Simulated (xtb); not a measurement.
# One shape, several levels: doublet C4H9B+

We compute a comparison of 3 runs (GFN2-xTB, GFN0-xTB, GFN1-xTB) of doublet C4H9B+. 

The results are computed with xtb 6.7.1.

6 further runs of the same task are left out: 6 set aside as unsound or not needed.

## (1) The molecule

The species is C4H9B+ (14 atoms), meant as a doublet with charge +1. SMILES of the parent species: `BC/C=C\C`. The shape is that of a GFN2-xTB optimisation. This is one conformer, not always the lowest. That shape belongs to the parent species and isn't relaxed for this state.

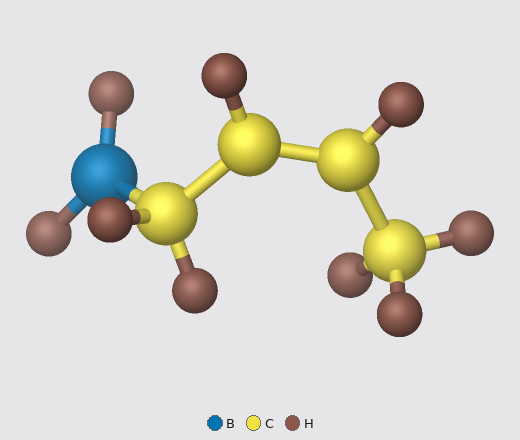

The structure, seen from a chosen angle (boron blue, carbon yellow, hydrogen brown).

## (2) Energy and forces at GFN2-xTB (run 1)

input.inp

```
$chrg 1
$spin 1
$end
```

start.xyz

```xyz
14
start
B     -0.663100     2.000800     0.767510
C     -0.118260     0.559140     1.076260
C      0.994730     0.078910     0.197690
C      0.889720    -0.825070    -0.764740
C     -0.365310    -1.551720    -1.144110
H     -1.653820     2.353940     1.279790
H     -0.082990     2.728220     0.059960
H     -0.925680    -0.175170     1.101680
H      0.255150     0.606790     2.107620
H      1.953400     0.549450     0.373980
H      1.770830    -1.092710    -1.332690
H     -1.232340    -0.896540    -1.090090
H     -0.287160    -1.938440    -2.157320
H     -0.535160    -2.397590    -0.475550
```

The run is started by

```bash
xtb start.xyz -I input.inp --grad > xtb.out 2> xtb.err
```

What it wrote:

```text
* xtb version 6.7.1
[...]
          :  # basis functions                  29          :
[...]
          :  # electrons                        27          :
[...]
          :  Hamiltonian                  GFN2-xTB          :
[...]
          :  net charge                          1          :
          :  unpaired electrons                  1          :
[...]
   *** convergence criteria satisfied after 13 iterations ***
[...]
         ::                     SUMMARY                     ::
         :::::::::::::::::::::::::::::::::::::::::::::::::::::
         :: total energy             -13.850383083045 Eh    ::
         :: gradient norm              0.105014576340 Eh/a0 ::
         :: HOMO-LUMO gap              3.866817095934 eV    ::
         ::.................................................::
         :: SCC energy               -14.089914317305 Eh    ::
         :: -> isotropic ES            0.104805280380 Eh    ::
         :: -> anisotropic ES         -0.013499529959 Eh    ::
         :: -> anisotropic XC          0.011215808665 Eh    ::
         :: -> dispersion             -0.005765743245 Eh    ::
         :: repulsion energy           0.239531234260 Eh    ::
         :: add. restraining           0.000000000000 Eh    ::
         :: total charge               1.000000000000 e     ::
         :::::::::::::::::::::::::::::::::::::::::::::::::::::
[...]
        14        1.0059           -0.5991282             -16.3031 (HOMO)
        15                         -0.4570253             -12.4363 (LUMO)
[...]
          | TOTAL ENERGY              -13.850383083045 Eh   |
          | GRADIENT NORM               0.105014576340 Eh/α |
          | HOMO-LUMO GAP               3.866817095934 eV   |
           -------------------------------------------------
[...]
```

Standard error:

```text
normal termination of xtb
```

It took 0.043 s on 1 thread of Intel Xeon Platinum 8488C (Sapphire Rapids), shared host.

## (3) Energy and gradient at GFN0-xTB (run 2)

.CHRG

```
1
```

.UHF

```
1
```

geom.xyz

```xyz
14

B     -0.66310000     2.00080000     0.76751000
C     -0.11826000     0.55914000     1.07626000
C      0.99473000     0.07891000     0.19769000
C      0.88972000    -0.82507000    -0.76474000
C     -0.36531000    -1.55172000    -1.14411000
H     -1.65382000     2.35394000     1.27979000
H     -0.08299000     2.72822000     0.05996000
H     -0.92568000    -0.17517000     1.10168000
H      0.25515000     0.60679000     2.10762000
H      1.95340000     0.54945000     0.37398000
H      1.77083000    -1.09271000    -1.33269000
H     -1.23234000    -0.89654000    -1.09009000
H     -0.28716000    -1.93844000    -2.15732000
H     -0.53516000    -2.39759000    -0.47555000
```

The run is started by

```bash
xtb geom.xyz --grad --gfn 0 --json > geom.out 2> xtb.err
```

What it wrote:

```text
* xtb version 6.7.1
[...]
          :  # basis functions                  38          :
[...]
          :  # electrons                        27          :
[...]
 Zeroth order Hamiltonian       ...        0 min,  0.000 sec (  9.922%)
[...]
         ::                     SUMMARY                     ::
         :::::::::::::::::::::::::::::::::::::::::::::::::::::
         :: total energy             -13.015909001642 Eh    ::
         :: gradient norm              0.096821035607 Eh/a0 ::
         :: HOMO-LUMO gap              4.657452272954 eV    ::
         ::.................................................::
         :: H0 energy                -14.589180678085 Eh    ::
         :: repulsion energy           0.258160391403 Eh    ::
         :: electrostat energy         1.330698912455 Eh    ::
         :: -> Gsolv                   0.000000000000 Eh    ::
         ::    -> Gsasa                0.000000000000 Eh    ::
         ::    -> Gshift               0.000000000000 Eh    ::
         :: dispersion energy         -0.002951924550 Eh    ::
         :: short-range corr.         -0.012635702865 Eh    ::
         :: add. restraining           0.000000000000 Eh    ::
         :: total charge               1.000000000000 e     ::
         :::::::::::::::::::::::::::::::::::::::::::::::::::::
[...]
        14        1.0000           -0.4232348             -11.5168 (HOMO)
        15                         -0.2520765              -6.8594 (LUMO)
[...]
          | TOTAL ENERGY              -13.015909001642 Eh   |
          | GRADIENT NORM               0.096821035607 Eh/α |
          | HOMO-LUMO GAP               4.657452272954 eV   |
           -------------------------------------------------
[...]
```

Standard error:

```text
normal termination of xtb
```

Wall time 0.043 s (1 thread of Intel Xeon Platinum 8488C (Sapphire Rapids), shared host).

## (4) Energy and gradient at GFN1-xTB (run 3)

in.coord

```
$coord angs
    -0.6631000     2.0008000     0.7675100  B
    -0.1182600     0.5591400     1.0762600  C
     0.9947300     0.0789100     0.1976900  C
     0.8897200    -0.8250700    -0.7647400  C
    -0.3653100    -1.5517200    -1.1441100  C
    -1.6538200     2.3539400     1.2797900  H
    -0.0829900     2.7282200     0.0599600  H
    -0.9256800    -0.1751700     1.1016800  H
     0.2551500     0.6067900     2.1076200  H
     1.9534000     0.5494500     0.3739800  H
     1.7708300    -1.0927100    -1.3326900  H
    -1.2323400    -0.8965400    -1.0900900  H
    -0.2871600    -1.9384400    -2.1573200  H
    -0.5351600    -2.3975900    -0.4755500  H
$end
```

The run is started by

```bash
xtb in.coord -c 1 -u 1 --json --grad --gfn 1 > xtb.out 2> xtb.err
```

What it wrote:

```text
* xtb version 6.7.1
[...]
          :  # basis functions                  38          :
[...]
          :  # electrons                        27          :
[...]
          :  Hamiltonian                  GFN1-xTB          :
[...]
          :  net charge                          1          :
          :  unpaired electrons                  1          :
[...]
   *** convergence criteria satisfied after 14 iterations ***
[...]
         ::                     SUMMARY                     ::
         :::::::::::::::::::::::::::::::::::::::::::::::::::::
         :: total energy             -14.118755444561 Eh    ::
         :: gradient norm              0.103902727825 Eh/a0 ::
         :: HOMO-LUMO gap              4.331770555474 eV    ::
         ::.................................................::
         :: SCC energy               -14.354166389490 Eh    ::
         :: -> electrostatic           0.106484489143 Eh    ::
         :: repulsion energy           0.239910548800 Eh    ::
         :: dispersion energy         -0.004499603871 Eh    ::
         :: halogen bond corr.         0.000000000000 Eh    ::
         :: add. restraining           0.000000000000 Eh    ::
         :: total charge               1.000000000000 e     ::
         :::::::::::::::::::::::::::::::::::::::::::::::::::::
[...]
        14        1.0090           -0.6404244             -17.4268 (HOMO)
        15                         -0.4812348             -13.0951 (LUMO)
[...]
          | TOTAL ENERGY              -14.118755444561 Eh   |
          | GRADIENT NORM               0.103902727825 Eh/α |
          | HOMO-LUMO GAP               4.331770555474 eV   |
           -------------------------------------------------
[...]
```

Standard error:

```text
normal termination of xtb
```

Wall time 0.047 s (1 thread of Intel Xeon Platinum 8488C (Sapphire Rapids), shared host).

## (5) The series

| run | level | energy (Eh) | HOMO energy (eV) | LUMO energy (eV) | dispersion energy (kJ/mol) | wall time |
| --- | --- | --- | --- | --- | --- | --- |
| 1 | GFN2-xTB | -13.850383 | -16.30 | -12.44 | -15.14 | 0.043 s |
| 2 | GFN0-xTB | -13.015909 | -11.52 | -6.86 | -7.75 | 0.043 s |
| 3 | GFN1-xTB | -14.118755 | -17.43 | -13.10 | -11.81 | 0.047 s |

## (6) Summary of results

| quantity | value |
| --- | --- |
| run 3: total energy | -14.11876 Eh |
| run 3: HOMO energy (partly filled) | -17.43 eV |
| run 3: LUMO energy | -13.10 eV |
| run 3: dispersion energy | -11.81 kJ/mol |
| run 3: largest force on an atom | 3.526 eV/Å |

What this shows: Force-field and semi-empirical energies have zeros of their own, so their totals don't compare. All runs together took 0.13 s, the longest 0.047 s.
